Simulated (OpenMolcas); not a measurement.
Excited-state calculation, with input and output: BH2F (part 1 of 3)

BH2F, SMILES BF, computed with CASSCF/ANO-RCC-VDZP, DKH2 (OpenMolcas 26.06).

The geometry comes from this level: PBE0-D4/def2-TZVP.

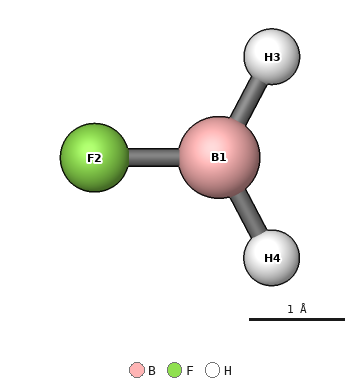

*The structure as given in the input (ball-and-stick view, seen at a tilt; atoms are numbered from 1 in the order of the input).*

Bond lengths as drawn: B–F 1.32 Å and B–H 1.20 Å.

### Results in brief

```tsv
quantity	value
outcome	converged
total energy	−125.535783 hartree
CASSCF energy	−125.535783 hartree
basis functions	38
hardware	1 thread of Arm Neoverse V2, 24 GiB of memory available, shared host
wall time	14 s
peak memory	0.38 GiB
```

### Remarks

The record of the run, not the program, notes: an active orbital turned away from the chosen space.

### The input
```
&gateway
 coord
 4
 angstrom
 B       -0.027300      -0.004000      -0.030800
 F        1.061200      -0.296700       0.649900
 H       -1.012500      -0.649100       0.186200
 H        0.034200       0.889600      -0.825600
 basis = ANO-RCC-MB
 group = NoSym

&seward

&rasscf
 fileorb = $CurrDir/step1.ScfOrb
 spin = 1
 nactel = 12 0 0
 inactive = 2
 ras2 = 10
 ciroot = 2 2 1
 orblisting = Nothing
>>> COPY $Project.RunFile RUNFIL1
>>> COPY $Project.RasOrb INPORB

&gateway
 coord
 4
 angstrom
 B       -0.027300      -0.004000      -0.030800
 F        1.061200      -0.296700       0.649900
 H       -1.012500      -0.649100       0.186200
 H        0.034200       0.889600      -0.825600
 basis = ANO-RCC-VDZP
 group = NoSym

&seward
>>> COPY $Project.RunFile RUNFIL2

&expbas

&rasscf
 fileorb = $Project.ExpOrb
 spin = 1
 nactel = 12 0 0
 inactive = 2
 ras2 = 10
 ciroot = 2 2 1
 orblisting = Few
 orbappear = Compact
```

Launch command:
```bash
export MOLCAS_MEM=1860
pymolcas step2.input > step2.log
```

### Output
```
--- Start Module: gateway ---

                                              &GATEWAY

                       available to each process: 1.9 GB of memory, 1 thread

++    Symmetry information:
      ---------------------

                    Character Table for C1

                             E
                    a        1  x, y, xy, Rz, z, xz, Ry, yz, Rx, I
--

++    Basis set information:
      ----------------------

      Basis set label: B.ANO-RCC...2S1P.

      Electronic valence basis set:
      ------------------
      Associated Effective Charge   5.000000 au
      Associated Actual Charge      5.000000 au
      Nuclear Model: Point charge

      Shell  nPrim  nBasis  Cartesian Spherical Contaminant
         s      14       2        X
         p       9       1        X

      Basis set label: F.ANO-RCC...2S1P.

      Electronic valence basis set:
      ------------------
      Associated Effective Charge   9.000000 au
      Associated Actual Charge      9.000000 au
      Nuclear Model: Point charge

      Shell  nPrim  nBasis  Cartesian Spherical Contaminant
         s      14       2        X
         p       9       1        X

      Basis set label: H.ANO-RCC...1S.

      Electronic valence basis set:
      ------------------
      Associated Effective Charge   1.000000 au
      Associated Actual Charge      1.000000 au
      Nuclear Model: Point charge

      Shell  nPrim  nBasis  Cartesian Spherical Contaminant
         s       8       1        X
--

++    Molecular structure info:
      -------------------------

                    ************************************************
                    **** Cartesian Coordinates / bohr, angstrom ****
                    ************************************************

     Center  Label                x              y              z                     x              y              z
        1      B1              -0.051590      -0.007559      -0.058204             -0.027300      -0.004000      -0.030800
        2      F2               2.005377      -0.560682       1.228133              1.061200      -0.296700       0.649900
        3      H3              -1.913348      -1.226621       0.351867             -1.012500      -0.649100       0.186200
        4      H4               0.064629       1.681100      -1.560158              0.034200       0.889600      -0.825600

                    ***************************************
                    *    InterNuclear Distances / bohr    *
                    ***************************************

               1 B1            2 F2            3 H3            4 H4
    1 B1       0.000000
    2 F2       2.488317        0.000000
    3 H3       2.262833        4.070347        0.000000
    4 H4       2.262950        4.070216        4.002883        0.000000

                    *******************************************
                    *    InterNuclear Distances / angstrom    *
                    *******************************************

               1 B1            2 F2            3 H3            4 H4
    1 B1       0.000000
    2 F2       1.316760        0.000000
    3 H3       1.197440        2.153935        0.000000
    4 H4       1.197502        2.153866        2.118235        0.000000

                    **************************************
                    *    Valence Bond Angles / degree    *
                    **************************************
                          Atom centers                 Phi
                      2 F2       1 B1       3 H3       117.82
                      2 F2       1 B1       4 H4       117.81
                      3 H3       1 B1       4 H4       124.37
--

            Nuclear Potential Energy             27.17575846 au

--- Stop Module: gateway /rc=_RC_ALL_IS_WELL_ ---

--- Start Module: seward ---

                                              &SEWARD

                       available to each process: 1.9 GB of memory, 1 thread

               SEWARD will generate:
                  Multipole Moment integrals up to order  2
                  Kinetic Energy integrals
                  Nuclear Attraction integrals (point charge)
                  One-Electron Hamiltonian integrals
                  Velocity integrals
                  Relativistic Douglas-Kroll-Hess integrals:
                    - Parametrization         : EXP
                    - DKH order of Hamiltonian: 2
                    - DKH order of Properties : 0
                         - multipole moment operators
                         - electric potential operators
                         - contact operators
                  Orbital angular momentum around (  1.1138  -0.3209   0.6706 )
                  Velocity quadrupole around (  1.1138  -0.3209   0.6706 )
                  Atomic mean-field integrals
                  Two-Electron Repulsion integrals

                   Integrals are discarded if absolute value <: 1.00E-14
                   Integral cutoff threshold is set to       <: 1.00E-16

            Nuclear Potential Energy             27.17575846 au

      Basis set specifications :
      Symmetry species         a
      Basis functions           12

--- Stop Module: seward /rc=_RC_ALL_IS_WELL_ ---

--- Start Module: rasscf ---

                                              &RASSCF

                       available to each process: 1.9 GB of memory, 1 thread

      Header of the ONEINT file:
      --------------------------

      OrdInt status: non-squared

      Cartesian coordinates in angstrom:
      -----------------------------------------------------
      No.  Label        X            Y            Z
      -----------------------------------------------------
       1   B1        -0.02730000  -0.00400000  -0.03080000
       2   F2         1.06120000  -0.29670000   0.64990000
       3   H3        -1.01250000  -0.64910000   0.18620000
       4   H4         0.03420000   0.88960000  -0.82560000
      -----------------------------------------------------
      Nuclear repulsion energy =   27.17575846

++    Wave function specifications:
      -----------------------------

      Number of closed shell electrons           4
      Number of electrons in active shells      12
      Max number of holes in RAS1 space          0
      Max nr of electrons in RAS3 space          0
      Number of inactive orbitals                2
      Number of active orbitals                 10
      Number of secondary orbitals               0
      Spin quantum number                      0.0
      State symmetry                             1
--

++    Orbital specifications:
      -----------------------

      Symmetry species                           1
                                                 a
      Frozen orbitals                            0
      Inactive orbitals                          2
      Active orbitals                           10
      RAS1 orbitals                              0
      RAS2 orbitals                             10
      RAS3 orbitals                              0
      Secondary orbitals                         0
      Deleted orbitals                           0
      Number of basis functions                 12
--

++    CI expansion specifications:
      ----------------------------

      Number of CSFs                         13860
      Number of spin combinations            22155
      Number of determinants                 44100
      Number of root(s) required                 2
      Root chosen for geometry opt.              2
      CI roots used                              1     2
      weights                                0.500 0.500
      highest root included in the CI            2
      max. size of the explicit Hamiltonian    200
--

++    Optimization specifications:
      ----------------------------

      RASSCF algorithm: Conventional
      Maximum number of macro iterations       200
      Maximum number of SX iterations          100
      Threshold for RASSCF energy            1.000E-08
      Threshold for max MO rotation          1.000E-01
      Threshold for max BLB element          1.000E-04
      Level shift parameter                  5.000E-01
      Make Quasi-Newton update
--

      The MO-coefficients are taken from the file:
      step1.ScfOrb
      Title: SCF orbitals

      Total molecular charge    0.00

      ************************************************************************************************************************
      *                                            Wave function control section                                             *
      ************************************************************************************************************************

                                         RASSCF iterations: Energy and convergence statistics
                                         ----------------------------------------------------

          iter iter root      energy       change     param      element    value   shift minimum  type update hh:mm:ss
 Nr of preliminary CI iterations:   5
        1   1   10    0  -125.28602579    0.00E+00  -2.03E-02    2  11 1  7.04E-03*  0.00   0.00    SX    NO    0:00:00
        2   1    9    0  -125.28606796   -4.22E-05*  1.68E-03    2  10 1 -4.77E-04*  0.00   0.00    SX    NO    0:00:00
        3   1    7    0  -125.28606829   -3.32E-07*  3.28E-04    2  11 1 -5.72E-05   0.00   0.00    SX    NO    0:00:00
        4   7    6    0  -125.28607460   -6.31E-06*  1.83E-04    1  11 1 -5.03E-05   0.00   0.00    SX    NO    0:00:00
        5   1    3    0  -125.28607460   -2.50E-09  -6.84E-06    2  11 1 -5.96E-06   0.00   1.11    QN   YES    0:00:00
      Convergence after  5 iterations
        6   1    3    0  -125.28607460   -2.32E-11  -6.84E-06    1  11 1  3.78E-07   0.00   1.11    QN   YES    0:00:00

      ************************************************************************************************************************
                                                      Wave function printout:
                       occupation of active orbitals, and spin coupling of open shells (u,d: Spin up or down)
      ************************************************************************************************************************

      Note: transformation to natural orbitals
      has been made, which may change the order of the CSFs.

      printout of CI-coefficients larger than  0.05 for root  1
      energy=    -125.394502
      conf/sym  1111111111     Coeff  Weight
             1  2222220000  -0.97565 0.95188
            45  2222ud00ud  -0.06633 0.00440
            56  222u22d000  -0.05779 0.00334
           466  2220222000   0.06882 0.00474

      printout of CI-coefficients larger than  0.05 for root  2
      energy=    -125.177648
      conf/sym  1111111111     Coeff  Weight
             2  22222ud000   0.96084 0.92321
            12  222220u00d   0.05154 0.00266
            19  2222udud00  -0.06090 0.00371
            25  2222udu0d0  -0.11045 0.01220
            26  2222uud0d0   0.05295 0.00280
            57  222u2d2000  -0.05992 0.00359
           117  22u22du00d   0.07361 0.00542
           145  2u222du0d0  -0.05808 0.00337
           516  22ud222000   0.08739 0.00764
          1011  22u2u2dd00  -0.06547 0.00429

      Natural orbitals and occupation numbers for root  1
      sym 1:   1.999573   1.984420   1.996015   1.976055   1.976931   1.979494   0.028549   0.017159   0.024072   0.017732

      Natural orbitals and occupation numbers for root  2
      sym 1:   1.999568   1.981374   1.963697   1.988622   1.956929   1.020138   1.010593   0.021739   0.039390   0.017951

      ************************************************************************************************************************
      *                                                    Final results                                                     *
      ************************************************************************************************************************

++    Final optimization conditions:
      ------------------------------

      Average CI energy                            -125.28607460
      RASSCF energy for state  2                   -125.17764751
      Super-CI energy                                -0.00000000
      RASSCF energy change                            0.00000000
      Max change in MO coefficients               6.845E-06
      Max non-diagonal density matrix element    -6.845E-06
      Maximum BLB matrix element                  3.777E-07
      (orbital pair   1,  11 in symmetry   1)
      Norm of electronic gradient            8.927E-03
--

      Final state energy(ies):
      ------------------------
```
